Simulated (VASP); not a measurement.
# ZnSe (110) against 4 partners, part 3 of 3

Wanted: valence and conduction offsets of GaAs, ZnS, CdSe and CdS on ZnSe (110), and what a better gap does to them.

VASP 6.6.1, plane waves and PAW; the level of theory is named at each step.

So far. Step 7 (Bulk band edges, LDA): The run ends at a pressure of 0.66 GPa, with forces up to 0.0014 eV/Å.

## Step 10: Relax the interface, LDA

Superlattice of 12 atoms of ZnSe and 12 of GaAs on the ZnSe lattice. Atoms relax, and the height is moved while the normal stress exceeds 0.4 GPa, three times at most, by secant steps.

Level: LDA; plane waves and PAW (Zn, Se, Ga_d, As).

System, named by how it was started: ZnSe/GaAs (110). The cell holds 24 atoms: 6 Zn, 6 Se, 6 Ga and 6 As. Its edges and angles: a = 3.940 Å, b = 5.571 Å, c = 23.804 Å, α = 90.0°, β = 90.0°, γ = 90.0°. It derives from ZnSe. Superlattice of 12 atoms of ZnSe and 12 of GaAs on the ZnSe lattice. The structure's axis is c.

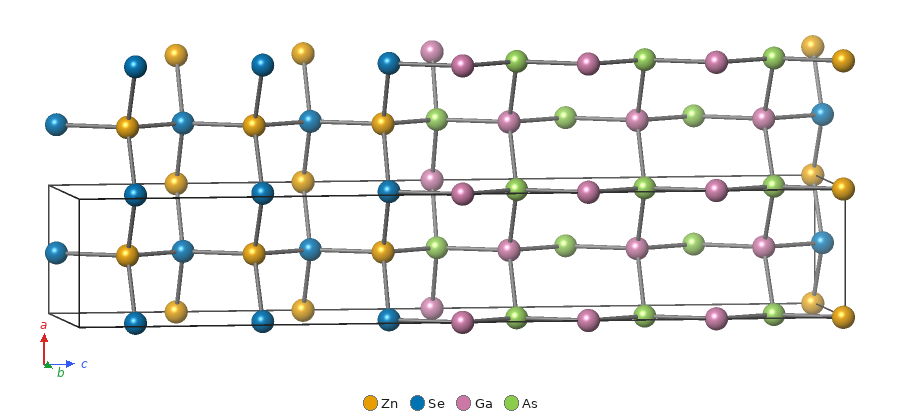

The cell at the end of this step (zinc orange, selenium blue, gallium pink, arsenic green). 2×1×1 cells are drawn. Some periodic images of atoms are drawn too.

File INCAR:

```
SYSTEM = ZnGaAsSe
PREC = Normal
ENCUT = 420
EDIFF = 1E-05
NELM = 120
ISMEAR = 0
SIGMA = 0.05
LREAL = Auto
ALGO = Fast
GGA = CA
NBANDS = 133
LASPH = .TRUE.
LORBIT = 11
LWAVE = .FALSE.
LCHARG = .FALSE.
KPAR = 2
NCORE = 2
IBRION = 2
NSW = 60
ISIF = 2
EDIFFG = -0.03
POTIM = 0.4
MAXMIX = 40
ISYM = 2
```

File POSCAR:

```
ZnGaAsSe
1.0
    3.9403321600      0.0000000000      0.0000000000
    0.0000000000      5.5713423700      0.0000000000
    0.0000000000      0.0000000000     23.8039999840
Zn Se Ga As
6 6 6 6
Direct
    0.0000000000      0.0000000000      0.0000000000
    0.5000000000      0.5000000000      0.0827661770
    0.0000000000      0.0000000000      0.1655323540
    0.5000000000      0.5000000000      0.2482985310
    0.0000000000      0.0000000000      0.3310647090
    0.5000000000      0.5000000000      0.4138308860
    0.5000000000      0.2500000000      0.0000000000
    0.0000000000      0.7500000000      0.0827661770
    0.5000000000      0.2500000000      0.1655323540
    0.0000000000      0.7500000000      0.2482985310
    0.5000000000      0.2500000000      0.3310647090
    0.0000000000      0.7500000000      0.4138308860
    0.0000000000      0.9992693800      0.4979045280
    0.5000000000      0.4992693800      0.5815088940
    0.0000000000      0.9992693800      0.6651132600
    0.5000000000      0.4992693800      0.7487176260
    0.0000000000      0.9992693800      0.8323219920
    0.5000000000      0.4992693800      0.9159263580
    0.5000000000      0.2507306200      0.4979045280
    0.0000000000      0.7507306200      0.5815088940
    0.5000000000      0.2507306200      0.6651132600
    0.0000000000      0.7507306200      0.7487176260
    0.5000000000      0.2507306200      0.8323219920
    0.0000000000      0.7507306200      0.9159263580
```

File KPOINTS:

```
Automatic mesh
0
Gamma
6 4 1
0 0 0
```

Potentials, in the order of the species: Zn, Se, Ga_d and As (LDA family, release 64).

Run with:

```
$ mpirun -np 4 vasp_std
```

Output:

```text
[banner, memory and clock lines left out]
running    4 mpi-ranks, on    1 nodes
[...]
LDA part: xc-table for (Slater(with rela. corr.)+CA(PZ))
 , standard interpolation
 POSCAR, INCAR and KPOINTS ok, starting setup
[...]
entering main loop
       N       E                     dE             d eps       ncg     rms          rms(c)
DAV:   1     0.219197598798E+04    0.21920E+04   -0.78853E+04  3221   0.188E+03
DAV:   2     0.397770749828E+03   -0.17942E+04   -0.17215E+04  3192   0.543E+02
DAV:   3    -0.574706734287E+02   -0.45524E+03   -0.43001E+03  3832   0.205E+02
DAV:   4    -0.102428267880E+03   -0.44958E+02   -0.44106E+02  3648   0.624E+01
[...]
RMM:  13    -0.101732167339E+03   -0.17659E-04   -0.35725E-04  3812   0.459E-02    0.234E-02
RMM:  14    -0.101732177390E+03   -0.10051E-04   -0.12104E-04  2476   0.248E-02    0.170E-02
RMM:  15    -0.101732179249E+03   -0.18587E-05   -0.42683E-05  2144   0.158E-02
   1 F= -.10173218E+03 E0= -.10173218E+03  d E =-.101732E+03
[... from here on, the cycles between the ionic steps are left out ...]
   2 F= -.10177757E+03 E0= -.10177757E+03  d E =-.453942E-01
   4 F= -.10179382E+03 E0= -.10179382E+03  d E =-.642997E-02
   7 F= -.10179920E+03 E0= -.10179920E+03  d E =-.244399E-02
  10 F= -.10180238E+03 E0= -.10180238E+03  d E =-.562472E-02
  13 F= -.10180679E+03 E0= -.10180679E+03  d E =-.440593E-02
  16 F= -.10180717E+03 E0= -.10180717E+03  d E =-.478531E-02
  19 F= -.10181439E+03 E0= -.10181439E+03  d E =-.235059E-02
  22 F= -.10181696E+03 E0= -.10181696E+03  d E =-.198564E-02
  25 F= -.10181827E+03 E0= -.10181827E+03  d E =-.329934E-02
  28 F= -.10182075E+03 E0= -.10182075E+03  d E =-.247680E-02
  31 F= -.10182102E+03 E0= -.10182102E+03  d E =-.274598E-02
  34 F= -.10182180E+03 E0= -.10182180E+03  d E =-.784810E-03
  35 F= -.10182195E+03 E0= -.10182195E+03  d E =-.935316E-03
  36 F= -.10182244E+03 E0= -.10182244E+03  d E =-.485832E-03
 trial-energy change:   -0.000486  1 .order   -0.000425   -0.000543   -0.000307
 step:   2.4830(harm=  4.0519)  dis= 0.00280  next Energy=  -101.822507 (dE=-0.553E-03)
 reached required accuracy - stopping structural energy minimisation
```

Elapsed: 22 min, on 4 MPI ranks of AMD EPYC 7R43, shared host; peak memory 1.2 GiB; 88 min of CPU time.

From OUTCAR (step 10):

```text
  Total        2.0113778      1.1507353     -0.0208685      0.0000000      0.0000000      0.0000000
  in kB        6.1668248      3.5281205     -0.0639823      0.0000000      0.0000000      0.0000000
  external PRESSURE =       3.2103210 kB  Pullay stress =       0.0000000 kB

 POSITION                                       TOTAL-FORCE (eV/Angst)
 -----------------------------------------------------------------------------------
      0.00000      0.00461     23.74178         0.000000     -0.000393      0.009349
      1.97017      2.86229      1.95897         0.000000     -0.001473      0.000258
      0.00000      0.05793      3.95161         0.000000      0.013602     -0.005292
      1.97017      2.84360      5.89922         0.000000      0.013602      0.005292
      0.00000      0.07662      7.89186         0.000000     -0.001473     -0.000258
      1.97017      2.79028      9.91305         0.000000     -0.000393     -0.009349
      1.97017      1.43513     23.79939         0.000000     -0.000415     -0.002332
      0.00000      4.25139      1.97102         0.000000      0.002545      0.006391
      1.97017      1.45414      3.92474         0.000000      0.012558      0.013953
      0.00000      4.23981      5.92609         0.000000      0.012558     -0.013953
      1.97017      1.46572      7.87981         0.000000      0.002545     -0.006391
      0.00000      4.22080      9.85544         0.000000     -0.000415      0.002332
      0.00000      0.00028     11.91234         0.000000     -0.005686      0.000748
      1.97017      2.70513     13.84372         0.000000     -0.007255     -0.001325
[...]
-----------------------------------------------------------------------------------
    total drift:                               -0.000000      0.053212      0.003108

  FREE ENERGIE OF THE ION-ELECTRON SYSTEM (eV)
  ---------------------------------------------------
  free  energy   TOTEN  =      -101.8224397255 eV

  energy  without entropy=     -101.8224397255  energy(sigma->0) =     -101.82243973

[... 1 part as in an earlier step ...]

[... 3 further parts left out ...]
[key lines of the parts left out:]
E-fermi :   3.6205
```

This run gave:

```
energy(sigma→0) of the program : -101.8224 eV
stress, compression positive   : xx, yy, zz 0.62, 0.35, -0.01 GPa
ionic steps                    : 36
```

## Step 11: Potential of the interface, LDA

The core potentials in the middle of each layer tie the two bulk scales together.

Level: LDA; plane waves and PAW (Zn, Se, Ga_d, As).

File INCAR:

```
SYSTEM = ZnGaAsSe
PREC = Accurate
ENCUT = 420
EDIFF = 1E-06
NELM = 120
ISMEAR = 0
SIGMA = 0.05
LREAL = .FALSE.
ALGO = Normal
GGA = CA
NBANDS = 161
LASPH = .TRUE.
LORBIT = 11
LWAVE = .FALSE.
LCHARG = .TRUE.
KPAR = 2
NCORE = 2
LVHAR = .TRUE.
NEDOS = 1500
```

File POSCAR:

```
ZnGaAsSe
1.0
    3.9403321600      0.0000000000      0.0000000000
    0.0000000000      5.5713423700      0.0000000000
    0.0000000000      0.0000000000     23.8039999840
Zn Se Ga As
6 6 6 6
Direct
    0.0000000000      0.0008271834      0.9973859743
    0.5000000000      0.5137517033      0.0822959821
    0.0000000000      0.0103983030      0.1660059428
    0.5000000000      0.5103983030      0.2478249422
    0.0000000000      0.0137517033      0.3315349039
    0.5000000000      0.5008271834      0.4164449117
    0.5000000000      0.2575919145      0.9998061603
    0.0000000000      0.7630816305      0.0828019286
    0.5000000000      0.2610030897      0.1648772339
    0.0000000000      0.7610030897      0.2489536511
    0.5000000000      0.2630816305      0.3310289574
    0.0000000000      0.7575919145      0.4140247257
    0.0000000000      0.0000504711      0.5004342391
    0.5000000000      0.4855439541      0.5815711037
    0.0000000000      0.9859589135      0.6650999635
    0.5000000000      0.4859589135      0.7487309225
    0.0000000000      0.9855439541      0.8322597823
    0.5000000000      0.5000504711      0.9133966469
    0.5000000000      0.2469721514      0.4969051622
    0.0000000000      0.7372831238      0.5813675006
    0.5000000000      0.2375375618      0.6652293985
    0.0000000000      0.7375375618      0.7486014875
    0.5000000000      0.2372831238      0.8324633854
    0.0000000000      0.7469721514      0.9169257238
```

KPOINTS is that of step 10.

Run with:

```
$ mpirun -np 4 vasp_std
```

Output:

```text
[banner, memory and clock lines left out]
running    4 mpi-ranks, on    1 nodes
[...]
|                                                                             |
|               ----> ADVICE to this user running VASP <----                  |
|                                                                             |
|     You have a (more or less) 'large supercell' and for larger cells it     |
|     might be more efficient to use real-space projection operators.         |
|     Therefore, try LREAL= Auto in the INCAR file.                           |
|     Mind: For very accurate calculation, you might also keep the            |
|     reciprocal projection scheme (i.e. LREAL=.FALSE.).                      |
|                                                                             |

 LDA part: xc-table for (Slater(with rela. corr.)+CA(PZ))
 , standard interpolation
 POSCAR, INCAR and KPOINTS ok, starting setup
[...]
entering main loop
       N       E                     dE             d eps       ncg     rms          rms(c)
DAV:   1     0.197232816359E+04    0.19723E+04   -0.75445E+04  4001   0.156E+03
DAV:   2     0.337106663025E+03   -0.16352E+04   -0.15066E+04  3872   0.440E+02
DAV:   3    -0.643912655394E+02   -0.40150E+03   -0.37368E+03  4695   0.174E+02
DAV:   4    -0.103411288596E+03   -0.39020E+02   -0.38202E+02  4414   0.516E+01
[...]
DAV:  13    -0.101815805921E+03    0.17922E-04   -0.21829E-04  4352   0.153E-01    0.135E-02
DAV:  14    -0.101815810228E+03   -0.43077E-05   -0.56074E-05  4416   0.386E-02    0.117E-02
DAV:  15    -0.101815810337E+03   -0.10887E-06   -0.47901E-06  4112   0.194E-02
   1 F= -.10181581E+03 E0= -.10181581E+03  d E =-.617373E-11
```

It took 5.4 min on 4 MPI ranks; peak memory 1.6 GiB.

Parts of OUTCAR (step 11):

```text
  Total        1.7673542      0.9487281     -0.2789962      0.0000000      0.0000000      0.0000000
  in kB        5.4186556      2.9087722     -0.8553942      0.0000000      0.0000000      0.0000000
  external PRESSURE =       2.4906779 kB  Pullay stress =       0.0000000 kB

 POSITION                                       TOTAL-FORCE (eV/Angst)
 -----------------------------------------------------------------------------------
      0.00000      0.00461     23.74178         0.000000      0.008470      0.020252
      1.97017      2.86229      1.95897         0.000000     -0.003671      0.004144
      0.00000      0.05793      3.95161         0.000000      0.007027     -0.003796
      1.97017      2.84360      5.89922         0.000000      0.007027      0.003796
      0.00000      0.07662      7.89186         0.000000     -0.003671     -0.004144
      1.97017      2.79028      9.91305         0.000000      0.008470     -0.020252
      1.97017      1.43513     23.79939         0.000000     -0.008163      0.002186
      0.00000      4.25139      1.97102         0.000000      0.006923     -0.002372
      1.97017      1.45414      3.92474         0.000000      0.009512      0.012185
      0.00000      4.23981      5.92609         0.000000      0.009512     -0.012185
      1.97017      1.46572      7.87981         0.000000      0.006923      0.002372
      0.00000      4.22080      9.85544         0.000000     -0.008163     -0.002186
      0.00000      0.00028     11.91234         0.000000     -0.002358      0.004537
      1.97017      2.70513     13.84372         0.000000     -0.013302     -0.001384
[...]
-----------------------------------------------------------------------------------
    total drift:                                0.000000     -0.001088      0.000488

  FREE ENERGIE OF THE ION-ELECTRON SYSTEM (eV)
  ---------------------------------------------------
  free  energy   TOTEN  =      -101.8158103373 eV

  energy  without entropy=     -101.8158103373  energy(sigma->0) =     -101.81581034

[... 1 part as in an earlier step ...]

[... 2 further parts left out ...]
[key lines of the parts left out:]
E-fermi :   3.5928
```

Read from the output:

* energy(sigma→0) of the program: -101.8158 eV
* stress, compression positive: xx, yy, zz 0.54, 0.29, -0.09 GPa

By hand, at LDA: the valence top lies 51.818 eV above the mean core potential (averaged over elements) in bulk ZnSe and 64.526 eV in strained GaAs. In the interface cell the mean core potential in the middle of GaAs less that in the middle of ZnSe is -11.932 eV. The valence offset is 64.526 − 51.818 + (-11.932) = 0.78 eV.

## Step 12: The whole series

Hybrid runs start from orbitals of a short LDA run, not shown.

Runs beyond LDA use the data sets made with LDA; this shifts their levels slightly, and their total energies have another zero.

The other members went through these steps as far as the tables show, with one cutoff; 43 runs are not shown. The session took 26 core hours (wall time by ranks) on a shared machine.

Line-up of core potentials from the interface at LDA; other levels change the bulk edges alone, each counted from the mean potential of its bulk cell. Gaps of the substrate: LDA 1.28 eV, HSE06 2.66 eV, HSE06 with spin-orbit coupling 2.52 eV.

```
partner  atoms  mean in-plane stress of the strained partner, tension positive (GPa)  gap of the whole cell (eV)  largest spread of the line-up between elements of one side (eV)
   GaAs     24                                                                  -1.0                        0.59                                                             0.01
    ZnS     24                                                                   7.5                        1.29                                                             0.00
   CdSe     24                                                                  -5.2                        0.46                                                             0.01
    CdS     24                                                                  -3.0                        0.97                                                             0.01
```

At LDA:

```
partner  valence-band top of the partner above the substrate's, LDA (eV)  conduction-band bottom of the partner above the substrate's, LDA (eV)  gap of the strained partner, LDA (eV)
   GaAs                                                             0.78                                                                   0.05                                   0.55
    ZnS                                                            -0.26                                                                  -0.09                                   1.44
   CdSe                                                                                                                                                                           0.10
    CdS                                                            -0.19                                                                  -0.59                                   0.88
```

A blank entry does not apply, was not run or did not finish.

At HSE06:

```
partner  valence-band top of the partner above the substrate's, HSE06 (eV)  conduction-band bottom of the partner above the substrate's, HSE06 (eV)  gap of the strained partner, HSE06 (eV)
   GaAs                                                               1.00                                                                     0.02                                     1.68
    ZnS                                                              -0.35                                                                    -0.13                                     2.88
   CdSe                                                               0.52                                                                    -0.89                                     1.25
    CdS                                                              -0.23                                                                    -0.69                                     2.20
```

At HSE06 with spin-orbit coupling:

```
partner  valence-band top of the partner above the substrate's, HSE06 with spin-orbit coupling (eV)  conduction-band bottom of the partner above the substrate's, HSE06 with spin-orbit coupling (eV)  gap of the strained partner, HSE06 with spin-orbit coupling (eV)
   GaAs                                                                                        0.97                                                                                              0.02                                                              1.56
    ZnS                                                                                       -0.49                                                                                             -0.13                                                              2.88
   CdSe                                                                                        0.43                                                                                             -0.89                                                              1.19
    CdS                                                                                       -0.37                                                                                             -0.69                                                              2.19
```

## Step 13: What came out

```yaml
gaas_hse06_with_spin_orbit_coupling: valence +0.97 eV, conduction +0.02 eV
zns_hse06_with_spin_orbit_coupling: valence -0.49 eV, conduction -0.13 eV
cdse_hse06_with_spin_orbit_coupling: valence +0.43 eV, conduction -0.89 eV
cds_hse06_with_spin_orbit_coupling: valence -0.37 eV, conduction -0.69 eV
```

In words: For CdSe one side or both have under 0.15 eV of gap at LDA, the level of the run that fixes the line-up, which makes these offsets less sure. No offsets are given where the strained partner has under 0.15 eV of gap: CdSe at LDA. GaAs at HSE06 with spin-orbit coupling: one pair of edges is level within 0.05 eV. ZnS at HSE06 with spin-orbit coupling: the edges are staggered (type II). CdSe at HSE06 with spin-orbit coupling: its gap lies inside the substrate's (type I). CdS at HSE06 with spin-orbit coupling: the edges are staggered (type II). Going from LDA to HSE06 with spin-orbit coupling moves the valence offsets of GaAs, ZnS and CdS by -0.23 to 0.20 eV. Offsets and overlaps of about 0.3 eV or less are within the errors that the gaps of this level can carry, so their sign, and the type with it, is not secure. ZnS, CdSe and CdS are under more than 3 GPa of in-plane stress along one axis or both, more than a thick film would hold. Levels beyond the first ran on coarser meshes, which moves edges by some hundredths of an eV. The bounds that sort cases in this text are picked. The interfaces are ideal and a few layers thick: no intermixing, defects or band bending. All crystals are in the zinc-blende or diamond form.

[Lines on the potential files, build, host, timing and source positions are cut from VASP's logs without a mark.]

[Logs are printed without paths, hosts, clocks, repeated set-up lines and the standing remarks that a program may print on its own settings, such as how far it seeks lower states.]

[Hosts, paths, dates, database ids (printed as entryN), source tags and the programs' standing remarks are cut or masked in the printed files.]

[In band tables of VASP the shares of atoms and orbitals are scaled to a sum of 1 inside the atoms' spheres.]
